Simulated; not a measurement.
# Molecular dynamics, with input and output: BNH4ClF (part 1 of 4)

The run: molecular dynamics of BNH4ClF. Method and program: RKS PBE/def2-SVP.

It belongs to a series of runs on one base structure; here: dynamics from the highest image of the converged band.

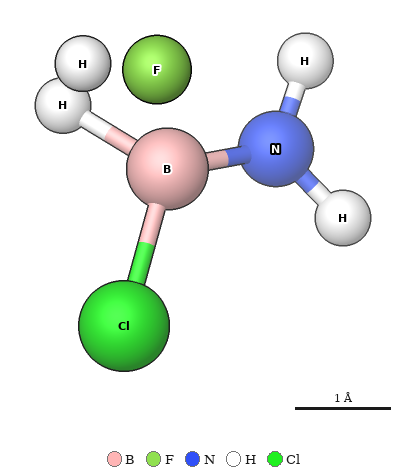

Fig. 1: The starting structure (ball-and-stick view, seen at a tilt). Bond lengths as drawn: B–Cl 1.79 Å, B–H 1.37 Å, B–N 1.41 Å and H–N 1.02 Å.

**Results in brief**

```csv
quantity,value
outcome,finished
mean temperature over the second half,2047 K
trajectory,"200 steps, 100 fs"
ensemble,nve
temperature in the input,300.0 K
time step,0.5 fs
potential energy (last step),−17455.2097 eV
mean-field energy (last step),−17455.2097 eV
largest force (length of the vector) (last step),4.158 eV/Å
hardware,"1 thread of AMD EPYC (Zen 5), 32 GiB of memory available, shared host"
wall time,3.1 min
peak memory,0.13 GiB
```

So short a trajectory is not equilibrated.

**Input**
```yaml
crystal:
  periodic: [false, false, false]
  atoms:
    - { symbol: B, position_ang: [0.009701, 0.283092, -0.053661] }
    - { symbol: F, position_ang: [0.148454, 0.12573, 1.633211] }
    - { symbol: "N", position_ang: [1.215781, 0.053493, -0.756925] }
    - { symbol: H, position_ang: [1.293641, -0.722769, -1.412024] }
    - { symbol: H, position_ang: [2.109205, 0.449707, -0.469043] }
    - { symbol: Cl, position_ang: [-1.511254, -0.481279, -0.596782] }
    - { symbol: H, position_ang: [-0.1968, 1.61293, 0.200541] }
    - { symbol: H, position_ang: [-0.067927, 1.185394, 1.123881] }
basis:
  gaussian: { orbitals: def2-SVP }
hamiltonian:
  xc: pbe
md:
  timestep: 0.5
  n_steps: 200
  ensemble: nve
  temperature: 300.0
  initial_velocities: maxwell_boltzmann
  seed: 6418
```

Launch command:
```bash
dft run input.yaml --threads 1 --pin off --max-ram 2048MiB --backend cpu --events-out ev --progress --plain --runs-dir out
```

**What the program printed**
```
Engine: dft, x86_64-unknown-linux-gnu
Functional definition: PBE
  parameter kappa = 0.804
  parameter beta = 0.06672455060314922
  exchange = pbe_x(kappa = kappa, mu = beta*pi^2/3)
  correlation = pbe_c(beta = beta)
901 factors; their error is unknown
mean field evaluation 1: about -17446.5445 eV, gradient 6.1e1 eV
mean field evaluation 2: about -17421.4581 eV, gradient 1.1e2 eV
mean field evaluation 4: about -17453.7001 eV, gradient 1.0e1 eV
mean field evaluation 8: about -17453.8759 eV, gradient 2.6e-1 eV
mean field evaluation 16: about -17453.8323 eV, gradient 7.0e-5 eV
mean field -17453.83230003 eV, -641.4165063936 hartree, gradient 7.0e-5 eV, S^2 0.000000; 0 other end points of the search recorded, 0 dependent functions left out
the calculation of the forces begins
reference -17453.83232802 eV, -641.4165074223 hartree; 21, 21 occupied and 59, 59 virtual orbitals, 901 factors
md step     0: t =     0.00 fs  T =   300.0 K  F+E_penalty+E_count = -17453.83230003 eV  E_kin = 0.232668 eV  conserved = -17453.59963203 eV  (26 SCF iters)
these checks for a lower state are left out or cut short: starts, cluster_reference, orbital_swaps, neighbouring_geometries, increment
901 factors; their error is unknown
mean field -17453.82427030 eV, -641.4162113066 hartree, gradient 1.4e-5 eV, S^2 0.000000; 0 other end points of the search recorded, 0 dependent functions left out
the calculation of the forces begins
reference -17453.82429841 eV, -641.4162123394 hartree; 21, 21 occupied and 59, 59 virtual orbitals, 901 factors
md step     1: t =     0.50 fs  T =   290.0 K  F+E_penalty+E_count = -17453.82427030 eV  E_kin = 0.224935 eV  conserved = -17453.59933530 eV  (31 SCF iters)
[... from here on the SCF iterations and repeated set-up lines of each step are left out, up to the last step ...]
md step     2: t =     1.00 fs  T =   264.3 K  F+E_penalty+E_count = -17453.80379703 eV  E_kin = 0.204960 eV  conserved = -17453.59883721 eV  (31 SCF iters)
md step     3: t =     1.50 fs  T =   232.1 K  F+E_penalty+E_count = -17453.77836979 eV  E_kin = 0.180037 eV  conserved = -17453.59833264 eV  (31 SCF iters)
md step     4: t =     2.00 fs  T =   203.5 K  F+E_penalty+E_count = -17453.75581125 eV  E_kin = 0.157856 eV  conserved = -17453.59795534 eV  (31 SCF iters)
md step     5: t =     2.50 fs  T =   186.0 K  F+E_penalty+E_count = -17453.74206466 eV  E_kin = 0.144287 eV  conserved = -17453.59777810 eV  (31 SCF iters)
md step     6: t =     3.00 fs  T =   183.2 K  F+E_penalty+E_count = -17453.73994159 eV  E_kin = 0.142114 eV  conserved = -17453.59782807 eV  (31 SCF iters)
md step     7: t =     3.50 fs  T =   194.1 K  F+E_penalty+E_count = -17453.74865136 eV  E_kin = 0.150558 eV  conserved = -17453.59809375 eV  (31 SCF iters)
md step     8: t =     4.00 fs  T =   213.4 K  F+E_penalty+E_count = -17453.76402974 eV  E_kin = 0.165515 eV  conserved = -17453.59851430 eV  (31 SCF iters)
md step     9: t =     4.50 fs  T =   232.9 K  F+E_penalty+E_count = -17453.77960589 eV  E_kin = 0.180644 eV  conserved = -17453.59896142 eV  (31 SCF iters)
md step    10: t =     5.00 fs  T =   244.3 K  F+E_penalty+E_count = -17453.78872982 eV  E_kin = 0.189492 eV  conserved = -17453.59923801 eV  (31 SCF iters)
md step    11: t =     5.50 fs  T =   243.1 K  F+E_penalty+E_count = -17453.78765974 eV  E_kin = 0.188520 eV  conserved = -17453.59914020 eV  (31 SCF iters)
md step    12: t =     6.00 fs  T =   232.0 K  F+E_penalty+E_count = -17453.77853972 eV  E_kin = 0.179932 eV  conserved = -17453.59860775 eV  (31 SCF iters)
md step    13: t =     6.50 fs  T =   221.9 K  F+E_penalty+E_count = -17453.77000850 eV  E_kin = 0.172134 eV  conserved = -17453.59787447 eV  (31 SCF iters)
md step    14: t =     7.00 fs  T =   227.0 K  F+E_penalty+E_count = -17453.77342183 eV  E_kin = 0.176015 eV  conserved = -17453.59740693 eV  (30 SCF iters)
md step    15: t =     7.50 fs  T =   255.7 K  F+E_penalty+E_count = -17453.79587378 eV  E_kin = 0.198327 eV  conserved = -17453.59754700 eV  (30 SCF iters)
md step    16: t =     8.00 fs  T =   305.6 K  F+E_penalty+E_count = -17453.83521695 eV  E_kin = 0.237028 eV  conserved = -17453.59818857 eV  (30 SCF iters)
md step    17: t =     8.50 fs  T =   364.5 K  F+E_penalty+E_count = -17453.88160254 eV  E_kin = 0.282721 eV  conserved = -17453.59888193 eV  (27 SCF iters)
md step    18: t =     9.00 fs  T =   418.9 K  F+E_penalty+E_count = -17453.92409514 eV  E_kin = 0.324864 eV  conserved = -17453.59923105 eV  (30 SCF iters)
md step    19: t =     9.50 fs  T =   461.1 K  F+E_penalty+E_count = -17453.95674273 eV  E_kin = 0.357609 eV  conserved = -17453.59913392 eV  (30 SCF iters)
md step    20: t =    10.00 fs  T =   492.2 K  F+E_penalty+E_count = -17453.98043671 eV  E_kin = 0.381710 eV  conserved = -17453.59872676 eV  (30 SCF iters)
md step    21: t =    10.50 fs  T =   519.5 K  F+E_penalty+E_count = -17454.00108981 eV  E_kin = 0.402872 eV  conserved = -17453.59821823 eV  (30 SCF iters)
md step    22: t =    11.00 fs  T =   552.8 K  F+E_penalty+E_count = -17454.02648492 eV  E_kin = 0.428704 eV  conserved = -17453.59778067 eV  (30 SCF iters)
md step    23: t =    11.50 fs  T =   600.8 K  F+E_penalty+E_count = -17454.06351390 eV  E_kin = 0.465992 eV  conserved = -17453.59752195 eV  (30 SCF iters)
md step    24: t =    12.00 fs  T =   669.0 K  F+E_penalty+E_count = -17454.11636740 eV  E_kin = 0.518872 eV  conserved = -17453.59749554 eV  (30 SCF iters)
md step    25: t =    12.50 fs  T =   758.0 K  F+E_penalty+E_count = -17454.18561557 eV  E_kin = 0.587904 eV  conserved = -17453.59771121 eV  (30 SCF iters)
md step    26: t =    13.00 fs  T =   863.8 K  F+E_penalty+E_count = -17454.26804806 eV  E_kin = 0.669915 eV  conserved = -17453.59813307 eV  (30 SCF iters)
md step    27: t =    13.50 fs  T =   978.2 K  F+E_penalty+E_count = -17454.35730821 eV  E_kin = 0.758644 eV  conserved = -17453.59866461 eV  (30 SCF iters)
md step    28: t =    14.00 fs  T =  1091.3 K  F+E_penalty+E_count = -17454.44550509 eV  E_kin = 0.846365 eV  conserved = -17453.59914018 eV  (30 SCF iters)
md step    29: t =    14.50 fs  T =  1194.6 K  F+E_penalty+E_count = -17454.52585909 eV  E_kin = 0.926506 eV  conserved = -17453.59935318 eV  (30 SCF iters)
md step    30: t =    15.00 fs  T =  1285.1 K  F+E_penalty+E_count = -17454.59583434 eV  E_kin = 0.996678 eV  conserved = -17453.59915620 eV  (30 SCF iters)
md step    31: t =    15.50 fs  T =  1367.5 K  F+E_penalty+E_count = -17454.65917373 eV  E_kin = 1.060560 eV  conserved = -17453.59861365 eV  (30 SCF iters)
md step    32: t =    16.00 fs  T =  1452.6 K  F+E_penalty+E_count = -17454.72465086 eV  E_kin = 1.126583 eV  conserved = -17453.59806819 eV  (30 SCF iters)
md step    33: t =    16.50 fs  T =  1550.9 K  F+E_penalty+E_count = -17454.80079690 eV  E_kin = 1.202842 eV  conserved = -17453.59795495 eV  (30 SCF iters)
md step    34: t =    17.00 fs  T =  1664.7 K  F+E_penalty+E_count = -17454.88950210 eV  E_kin = 1.291066 eV  conserved = -17453.59843627 eV  (30 SCF iters)
md step    35: t =    17.50 fs  T =  1785.1 K  F+E_penalty+E_count = -17454.98367773 eV  E_kin = 1.384429 eV  conserved = -17453.59924840 eV  (27 SCF iters)
md step    36: t =    18.00 fs  T =  1896.9 K  F+E_penalty+E_count = -17455.07112956 eV  E_kin = 1.471187 eV  conserved = -17453.59994264 eV  (30 SCF iters)
md step    37: t =    18.50 fs  T =  1986.9 K  F+E_penalty+E_count = -17455.14122303 eV  E_kin = 1.540985 eV  conserved = -17453.60023839 eV  (30 SCF iters)
md step    38: t =    19.00 fs  T =  2049.0 K  F+E_penalty+E_count = -17455.18928256 eV  E_kin = 1.589149 eV  conserved = -17453.60013403 eV  (28 SCF iters)
md step    39: t =    19.50 fs  T =  2085.1 K  F+E_penalty+E_count = -17455.21688490 eV  E_kin = 1.617095 eV  conserved = -17453.59979004 eV  (28 SCF iters)
md step    40: t =    20.00 fs  T =  2101.9 K  F+E_penalty+E_count = -17455.22954386 eV  E_kin = 1.630162 eV  conserved = -17453.59938219 eV  (28 SCF iters)
md step    41: t =    20.50 fs  T =  2108.1 K  F+E_penalty+E_count = -17455.23397765 eV  E_kin = 1.634952 eV  conserved = -17453.59902600 eV  (28 SCF iters)
md step    42: t =    21.00 fs  T =  2111.3 K  F+E_penalty+E_count = -17455.23618422 eV  E_kin = 1.637412 eV  conserved = -17453.59877208 eV  (29 SCF iters)
md step    43: t =    21.50 fs  T =  2117.0 K  F+E_penalty+E_count = -17455.24051233 eV  E_kin = 1.641883 eV  conserved = -17453.59862890 eV  (29 SCF iters)
md step    44: t =    22.00 fs  T =  2128.6 K  F+E_penalty+E_count = -17455.24942998 eV  E_kin = 1.650841 eV  conserved = -17453.59858929 eV  (29 SCF iters)
md step    45: t =    22.50 fs  T =  2146.8 K  F+E_penalty+E_count = -17455.26360893 eV  E_kin = 1.664964 eV  conserved = -17453.59864489 eV  (29 SCF iters)
md step    46: t =    23.00 fs  T =  2170.5 K  F+E_penalty+E_count = -17455.28211705 eV  E_kin = 1.683341 eV  conserved = -17453.59877576 eV  (28 SCF iters)
md step    47: t =    23.50 fs  T =  2197.0 K  F+E_penalty+E_count = -17455.30285246 eV  E_kin = 1.703931 eV  conserved = -17453.59892104 eV  (27 SCF iters)
md step    48: t =    24.00 fs  T =  2223.7 K  F+E_penalty+E_count = -17455.32359884 eV  E_kin = 1.724633 eV  conserved = -17453.59896598 eV  (27 SCF iters)
md step    49: t =    24.50 fs  T =  2250.0 K  F+E_penalty+E_count = -17455.34379242 eV  E_kin = 1.744993 eV  conserved = -17453.59879922 eV  (28 SCF iters)
md step    50: t =    25.00 fs  T =  2279.2 K  F+E_penalty+E_count = -17455.36607062 eV  E_kin = 1.767625 eV  conserved = -17453.59844534 eV  (27 SCF iters)
md step    51: t =    25.50 fs  T =  2317.8 K  F+E_penalty+E_count = -17455.39572809 eV  E_kin = 1.797585 eV  conserved = -17453.59814292 eV  (27 SCF iters)
md step    52: t =    26.00 fs  T =  2371.1 K  F+E_penalty+E_count = -17455.43712807 eV  E_kin = 1.838921 eV  conserved = -17453.59820696 eV  (27 SCF iters)
md step    53: t =    26.50 fs  T =  2437.5 K  F+E_penalty+E_count = -17455.48916346 eV  E_kin = 1.890422 eV  conserved = -17453.59874154 eV  (27 SCF iters)
md step    54: t =    27.00 fs  T =  2506.9 K  F+E_penalty+E_count = -17455.54378734 eV  E_kin = 1.944265 eV  conserved = -17453.59952241 eV  (27 SCF iters)
md step    55: t =    27.50 fs  T =  2564.7 K  F+E_penalty+E_count = -17455.58924213 eV  E_kin = 1.989053 eV  conserved = -17453.60018907 eV  (27 SCF iters)
md step    56: t =    28.00 fs  T =  2597.9 K  F+E_penalty+E_count = -17455.61534630 eV  E_kin = 2.014840 eV  conserved = -17453.60050646 eV  (28 SCF iters)
md step    57: t =    28.50 fs  T =  2600.2 K  F+E_penalty+E_count = -17455.61709080 eV  E_kin = 2.016643 eV  conserved = -17453.60044817 eV  (28 SCF iters)
md step    58: t =    29.00 fs  T =  2572.5 K  F+E_penalty+E_count = -17455.59521434 eV  E_kin = 1.995102 eV  conserved = -17453.60011228 eV  (28 SCF iters)
md step    59: t =    29.50 fs  T =  2521.0 K  F+E_penalty+E_count = -17455.55481924 eV  E_kin = 1.955195 eV  conserved = -17453.59962443 eV  (27 SCF iters)
md step    60: t =    30.00 fs  T =  2455.4 K  F+E_penalty+E_count = -17455.50344531 eV  E_kin = 1.904347 eV  conserved = -17453.59909822 eV  (28 SCF iters)
md step    61: t =    30.50 fs  T =  2386.2 K  F+E_penalty+E_count = -17455.44925033 eV  E_kin = 1.850614 eV  conserved = -17453.59863609 eV  (28 SCF iters)
md step    62: t =    31.00 fs  T =  2322.2 K  F+E_penalty+E_count = -17455.39933447 eV  E_kin = 1.801000 eV  conserved = -17453.59833492 eV  (27 SCF iters)
md step    63: t =    31.50 fs  T =  2269.2 K  F+E_penalty+E_count = -17455.35819128 eV  E_kin = 1.759923 eV  conserved = -17453.59826843 eV  (27 SCF iters)
md step    64: t =    32.00 fs  T =  2228.2 K  F+E_penalty+E_count = -17455.32658755 eV  E_kin = 1.728138 eV  conserved = -17453.59844947 eV  (28 SCF iters)
md step    65: t =    32.50 fs  T =  2195.3 K  F+E_penalty+E_count = -17455.30141596 eV  E_kin = 1.702612 eV  conserved = -17453.59880380 eV  (27 SCF iters)
md step    66: t =    33.00 fs  T =  2163.2 K  F+E_penalty+E_count = -17455.27689343 eV  E_kin = 1.677716 eV  conserved = -17453.59917705 eV  (28 SCF iters)
md step    67: t =    33.50 fs  T =  2124.4 K  F+E_penalty+E_count = -17455.24697636 eV  E_kin = 1.647599 eV  conserved = -17453.59937744 eV  (27 SCF iters)
md step    68: t =    34.00 fs  T =  2074.7 K  F+E_penalty+E_count = -17455.20829235 eV  E_kin = 1.609037 eV  conserved = -17453.59925578 eV  (28 SCF iters)
md step    69: t =    34.50 fs  T =  2016.0 K  F+E_penalty+E_count = -17455.16234400 eV  E_kin = 1.563531 eV  conserved = -17453.59881254 eV  (28 SCF iters)
md step    70: t =    35.00 fs  T =  1956.2 K  F+E_penalty+E_count = -17455.11542764 eV  E_kin = 1.517168 eV  conserved = -17453.59825935 eV  (28 SCF iters)
md step    71: t =    35.50 fs  T =  1905.1 K  F+E_penalty+E_count = -17455.07545812 eV  E_kin = 1.477526 eV  conserved = -17453.59793180 eV  (28 SCF iters)
md step    72: t =    36.00 fs  T =  1868.4 K  F+E_penalty+E_count = -17455.04712455 eV  E_kin = 1.449084 eV  conserved = -17453.59804042 eV  (28 SCF iters)
md step    73: t =    36.50 fs  T =  1844.3 K  F+E_penalty+E_count = -17455.02887850 eV  E_kin = 1.430385 eV  conserved = -17453.59849357 eV  (28 SCF iters)
md step    74: t =    37.00 fs  T =  1824.8 K  F+E_penalty+E_count = -17455.01420819 eV  E_kin = 1.415222 eV  conserved = -17453.59898633 eV  (28 SCF iters)
md step    75: t =    37.50 fs  T =  1801.0 K  F+E_penalty+E_count = -17454.99599842 eV  E_kin = 1.396752 eV  conserved = -17453.59924623 eV  (28 SCF iters)
md step    76: t =    38.00 fs  T =  1768.2 K  F+E_penalty+E_count = -17454.97054807 eV  E_kin = 1.371363 eV  conserved = -17453.59918537 eV  (27 SCF iters)
md step    77: t =    38.50 fs  T =  1727.9 K  F+E_penalty+E_count = -17454.93896833 eV  E_kin = 1.340083 eV  conserved = -17453.59888534 eV  (28 SCF iters)
md step    78: t =    39.00 fs  T =  1685.9 K  F+E_penalty+E_count = -17454.90604615 eV  E_kin = 1.307545 eV  conserved = -17453.59850097 eV  (28 SCF iters)
md step    79: t =    39.50 fs  T =  1650.1 K  F+E_penalty+E_count = -17454.87792337 eV  E_kin = 1.279750 eV  conserved = -17453.59817338 eV  (28 SCF iters)
md step    80: t =    40.00 fs  T =  1627.1 K  F+E_penalty+E_count = -17454.85990516 eV  E_kin = 1.261920 eV  conserved = -17453.59798545 eV  (29 SCF iters)
md step    81: t =    40.50 fs  T =  1620.9 K  F+E_penalty+E_count = -17454.85510593 eV  E_kin = 1.257141 eV  conserved = -17453.59796488 eV  (29 SCF iters)
md step    82: t =    41.00 fs  T =  1632.2 K  F+E_penalty+E_count = -17454.86395855 eV  E_kin = 1.265852 eV  conserved = -17453.59810647 eV  (29 SCF iters)
md step    83: t =    41.50 fs  T =  1658.0 K  F+E_penalty+E_count = -17454.88426097 eV  E_kin = 1.285870 eV  conserved = -17453.59839082 eV  (29 SCF iters)
md step    84: t =    42.00 fs  T =  1692.6 K  F+E_penalty+E_count = -17454.91152264 eV  E_kin = 1.312749 eV  conserved = -17453.59877388 eV  (29 SCF iters)
md step    85: t =    42.50 fs  T =  1728.6 K  F+E_penalty+E_count = -17454.93975538 eV  E_kin = 1.340596 eV  conserved = -17453.59915895 eV  (29 SCF iters)
md step    86: t =    43.00 fs  T =  1758.3 K  F+E_penalty+E_count = -17454.96306568 eV  E_kin = 1.363674 eV  conserved = -17453.59939129 eV  (29 SCF iters)
md step    87: t =    43.50 fs  T =  1777.7 K  F+E_penalty+E_count = -17454.97805729 eV  E_kin = 1.378744 eV  conserved = -17453.59931366 eV  (28 SCF iters)
md step    88: t =    44.00 fs  T =  1788.7 K  F+E_penalty+E_count = -17454.98611630 eV  E_kin = 1.387222 eV  conserved = -17453.59889451 eV  (28 SCF iters)
md step    89: t =    44.50 fs  T =  1799.2 K  F+E_penalty+E_count = -17454.99370558 eV  E_kin = 1.395376 eV  conserved = -17453.59833005 eV  (28 SCF iters)
md step    90: t =    45.00 fs  T =  1819.8 K  F+E_penalty+E_count = -17455.00930174 eV  E_kin = 1.411333 eV  conserved = -17453.59796844 eV  (28 SCF iters)
md step    91: t =    45.50 fs  T =  1857.0 K  F+E_penalty+E_count = -17455.03824663 eV  E_kin = 1.440207 eV  conserved = -17453.59803963 eV  (27 SCF iters)
md step    92: t =    46.00 fs  T =  1909.5 K  F+E_penalty+E_count = -17455.07938446 eV  E_kin = 1.480925 eV  conserved = -17453.59845981 eV  (28 SCF iters)
md step    93: t =    46.50 fs  T =  1969.3 K  F+E_penalty+E_count = -17455.12623710 eV  E_kin = 1.527301 eV  conserved = -17453.59893621 eV  (28 SCF iters)
md step    94: t =    47.00 fs  T =  2027.0 K  F+E_penalty+E_count = -17455.17129405 eV  E_kin = 1.572067 eV  conserved = -17453.59922678 eV  (29 SCF iters)
md step    95: t =    47.50 fs  T =  2076.6 K  F+E_penalty+E_count = -17455.20975631 eV  E_kin = 1.610492 eV  conserved = -17453.59926414 eV  (28 SCF iters)
md step    96: t =    48.00 fs  T =  2116.8 K  F+E_penalty+E_count = -17455.24078272 eV  E_kin = 1.641679 eV  conserved = -17453.59910419 eV  (29 SCF iters)
md step    97: t =    48.50 fs  T =  2150.6 K  F+E_penalty+E_count = -17455.26678733 eV  E_kin = 1.667948 eV  conserved = -17453.59883941 eV  (29 SCF iters)
md step    98: t =    49.00 fs  T =  2183.5 K  F+E_penalty+E_count = -17455.29201142 eV  E_kin = 1.693449 eV  conserved = -17453.59856260 eV  (29 SCF iters)
md step    99: t =    49.50 fs  T =  2221.1 K  F+E_penalty+E_count = -17455.32099332 eV  E_kin = 1.722631 eV  conserved = -17453.59836277 eV  (28 SCF iters)
md step   100: t =    50.00 fs  T =  2267.7 K  F+E_penalty+E_count = -17455.35707869 eV  E_kin = 1.758759 eV  conserved = -17453.59831990 eV  (28 SCF iters)
md step   101: t =    50.50 fs  T =  2324.3 K  F+E_penalty+E_count = -17455.40110564 eV  E_kin = 1.802619 eV  conserved = -17453.59848650 eV  (29 SCF iters)
md step   102: t =    51.00 fs  T =  2387.6 K  F+E_penalty+E_count = -17455.45056517 eV  E_kin = 1.851702 eV  conserved = -17453.59886365 eV  (29 SCF iters)
md step   103: t =    51.50 fs  T =  2450.1 K  F+E_penalty+E_count = -17455.49961520 eV  E_kin = 1.900236 eV  conserved = -17453.59937950 eV  (29 SCF iters)
md step   104: t =    52.00 fs  T =  2501.9 K  F+E_penalty+E_count = -17455.54026639 eV  E_kin = 1.940384 eV  conserved = -17453.59988285 eV  (28 SCF iters)
md step   105: t =    52.50 fs  T =  2533.2 K  F+E_penalty+E_count = -17455.56479323 eV  E_kin = 1.964622 eV  conserved = -17453.60017119 eV  (28 SCF iters)
```
